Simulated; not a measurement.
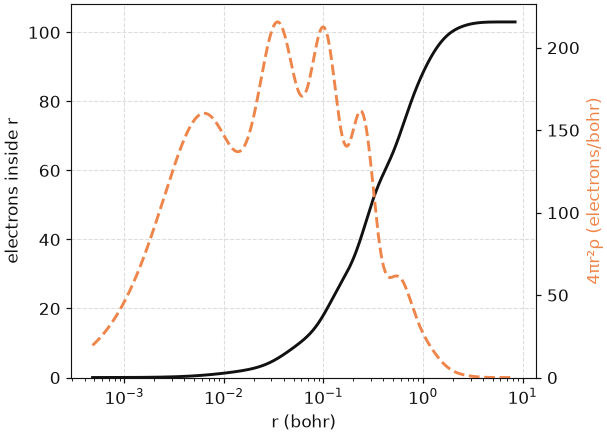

The number of electrons inside radius r (solid) and the radial density 4πr²ρ (dashed). The count levels off at 103 electrons. Half of them lie within 0.314 bohr, 90 % within 1.20 bohr and 99 % within 2.64 bohr. The radial density has minima at 0.0138, 0.0614, 0.171 and 0.469 bohr, where the count stands at 1.8, 10.7, 30.4 and 63.3; these part the shells that the density resolves.

Run report: Db²⁺, atomic calculation

The Db²⁺ ion in the configuration [Rn] 5f14 6d2 7s1 (high spin). Computed at this level: scalar-relativistic Kohn-Sham, LB94 model potential, spin-polarised, spherical densities, finite nucleus (the in-house radial solver).

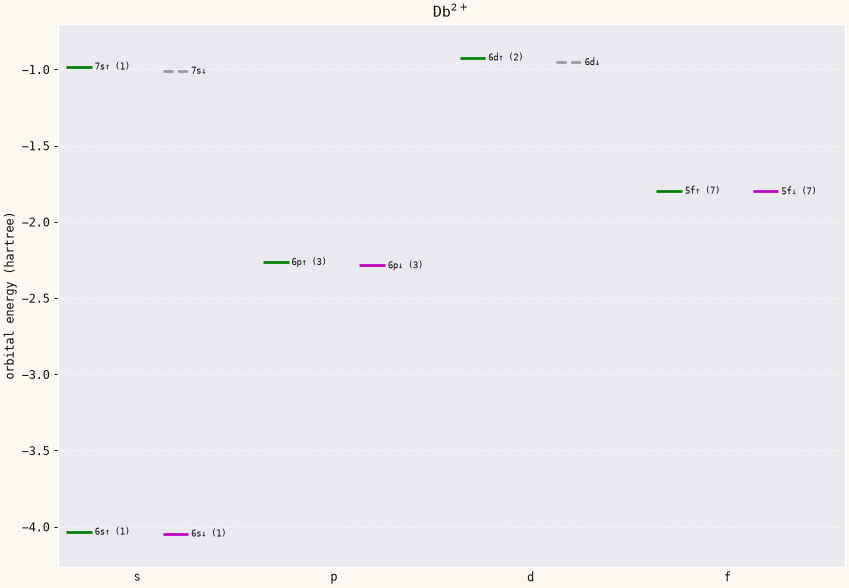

The outer levels are drawn by angular momentum (occupations in brackets, up spins at the left of each column and down spins at the right, empty levels dashed). The highest occupied level is 6d up at −0.923 hartree. The highest 4 occupied levels, from the top down, are 6d up (−0.923 hartree), 7s up (−0.982 hartree), 5f up (−1.80 hartree), 5f down (−1.80 hartree). The lowest empty level drawn is 7s down at −1.01 hartree. The largest exchange splitting (down less up) among the shells drawn in both spins is that of 6d, −0.0307 hartree. The order isn't aufbau: the empty 7s down and 6d down levels lie under the highest occupied one.

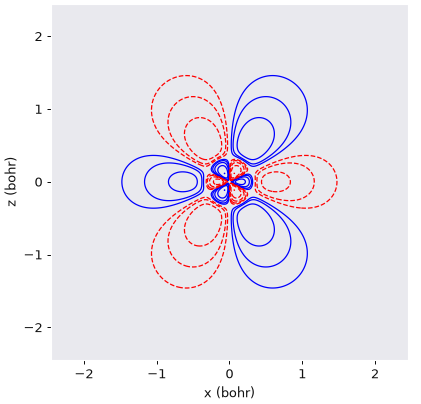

The 5f(xz²) orbital of down spin. In the xz plane through the nucleus, contours of ψ are drawn, solid for positive and dashed for negative values, each about twice the one before. The radial function comes from the spherical calculation and is multiplied by a real spherical harmonic; the overall sign is chosen so that the largest lobe of P(r) is positive; at the scalar-relativistic level it is the large component. It has the nodal plane yz and two cones about z and 1 radial node, at r = 0.336 bohr. The outermost maximum of P² lies at 0.723 bohr, ⟨r⟩ = 0.895 bohr, 90 % of the charge lies within 1.39 bohr, and the eigenvalue is −49.0 eV, with 7 electrons in the shell for this spin.

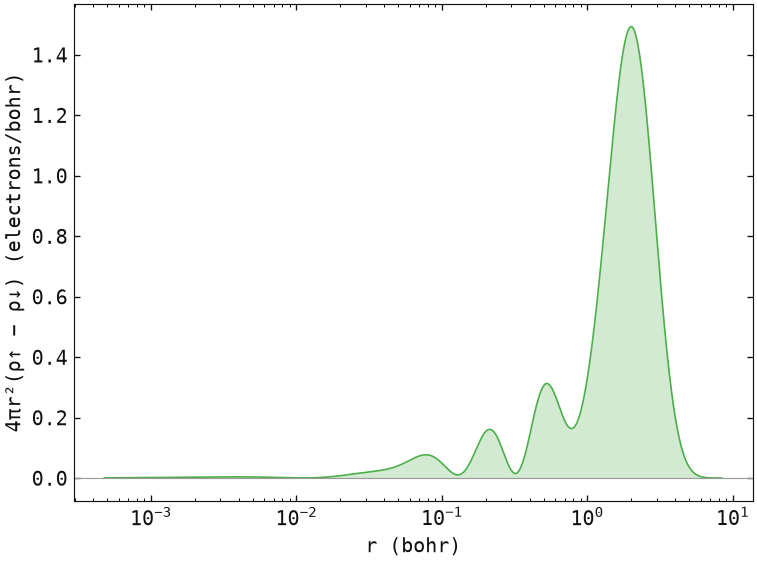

The radial spin density. The curve integrates to 3 unpaired electrons, held by 6d (+2) and 7s (+1). Its largest value, 1.49 electrons/bohr, lies near r = 2.0 bohr. Regions of the opposite sign are negligible.

Input and output of the run follow.

### Input file
```
Z 105
configuration [Rn] 5f14 6d2 7s1
relativity scalar-relativistic
functional lda,pw
spin polarised
nucleus finite rms 5.9599 fm
c 137.035999084
response adiabatic LDA kernel
```

Energies in input and log are in hartree, lengths in bohr (the nuclear radius in fm).

### The program's output
```
1s      1   1.0000       -5958.34880648
2s      1   1.0000       -1177.55699552
2p      1   3.0000        -923.15539372
3s      1   1.0000        -310.41253149
3p      1   3.0000        -241.83750089
3d      1   5.0000        -194.23610307
4s      1   1.0000         -85.85257499
4p      1   3.0000         -63.66267260
4d      1   5.0000         -45.54270975
4f      1   7.0000         -27.81084805
5s      1   1.0000         -21.24086967
5p      1   3.0000         -13.95072427
5d      1   5.0000          -7.59466040
5f      1   7.0000          -1.79654995
6s      1   1.0000          -4.03365347
6p      1   3.0000          -2.26487026
6d      1   2.0000          -0.92286469
7s      1   1.0000          -0.98231494
1s      2   1.0000       -5958.34784439
2s      2   1.0000       -1177.55595687
2p      2   3.0000        -923.15452626
3s      2   1.0000        -310.41118308
3p      2   3.0000        -241.83632127
3d      2   5.0000        -194.23443285
4s      2   1.0000         -85.85043064
4p      2   3.0000         -63.66111396
4d      2   5.0000         -45.54125359
4f      2   7.0000         -27.80943099
5s      2   1.0000         -21.23730575
5p      2   3.0000         -13.94686374
5d      2   5.0000          -7.59238500
5f      2   7.0000          -1.80097430
6s      2   1.0000          -4.04571139
6p      2   3.0000          -2.28609085
6d      2   0.0000          -0.95359812
7s      2   0.0000          -1.01230882
Etot None
Ekin 49776.61610867374
Encl -102934.22976508632
Eh 14311.682343233002
Exc None
err 1.3533377598038378e-08
it 15
```

### Orbitals

| orbital | occupation | energy (eV) | ⟨r⟩ (bohr) | outer maximum (bohr) |
| --- | --- | --- | --- | --- |
| 1s up | 1 | −162134.9 | 0.01103 | 0.00621 |
| 1s down | 1 | −162134.9 | 0.01103 | 0.00621 |
| 2s up | 1 | −32043.0 | 0.04627 | 0.0387 |
| 2s down | 1 | −32042.9 | 0.04627 | 0.0387 |
| 2p up | 3 | −25120.3 | 0.04513 | 0.0347 |
| 2p down | 3 | −25120.3 | 0.04513 | 0.0347 |
| 3s up | 1 | −8446.8 | 0.1201 | 0.111 |
| 3s down | 1 | −8446.7 | 0.1201 | 0.111 |
| 3p up | 3 | −6580.7 | 0.1276 | 0.117 |
| 3p down | 3 | −6580.7 | 0.1276 | 0.117 |
| 3d up | 5 | −5285.4 | 0.1171 | 0.0968 |
| 3d down | 5 | −5285.4 | 0.1171 | 0.0968 |
| 4s up | 1 | −2336.2 | 0.2572 | 0.246 |
| 4s down | 1 | −2336.1 | 0.2572 | 0.246 |
| 4p up | 3 | −1732.3 | 0.2834 | 0.270 |
| 4p down | 3 | −1732.3 | 0.2834 | 0.270 |
| 4d up | 5 | −1239.3 | 0.2924 | 0.273 |
| 4d down | 5 | −1239.2 | 0.2924 | 0.273 |
| 4f up | 7 | −756.772 | 0.2799 | 0.232 |
| 4f down | 7 | −756.733 | 0.2799 | 0.232 |
| 5s up | 1 | −577.994 | 0.5136 | 0.494 |
| 5s down | 1 | −577.897 | 0.5136 | 0.494 |
| 5p up | 3 | −379.619 | 0.5887 | 0.560 |
| 5p down | 3 | −379.513 | 0.5888 | 0.560 |
| 5d up | 5 | −206.661 | 0.6744 | 0.621 |
| 5d down | 5 | −206.599 | 0.6746 | 0.621 |
| 6s down | 1 | −110.089 | 1.103 | 1.02 |
| 6s up | 1 | −109.761 | 1.101 | 1.02 |
| 6p down | 3 | −62.208 | 1.397 | 1.24 |
| 6p up | 3 | −61.630 | 1.392 | 1.24 |
| 5f down | 7 | −49.007 | 0.8950 | 0.723 |
| 5f up | 7 | −48.887 | 0.8917 | 0.722 |
| 7s down | 0 | −27.546 | 2.658 | 2.41 |
| 7s up | 1 | −26.730 | 2.677 | 2.41 |
| 6d down | 0 | −25.949 | 2.092 | 1.74 |
| 6d up | 2 | −25.112 | 2.095 | 1.73 |

### Summary

| quantity | value |
| --- | --- |
| outcome | converged |
| kinetic energy | 49776.6161 hartree |
| electron–nucleus energy | −102934.2298 hartree |
| Hartree energy | 14311.6823 hartree |
| radius at density 0.001 e/bohr³ | 4.02 bohr |
| SCF iterations | 15 |
| hardware | 1 CPU thread, shared host |
| wall time | 6.8 s |
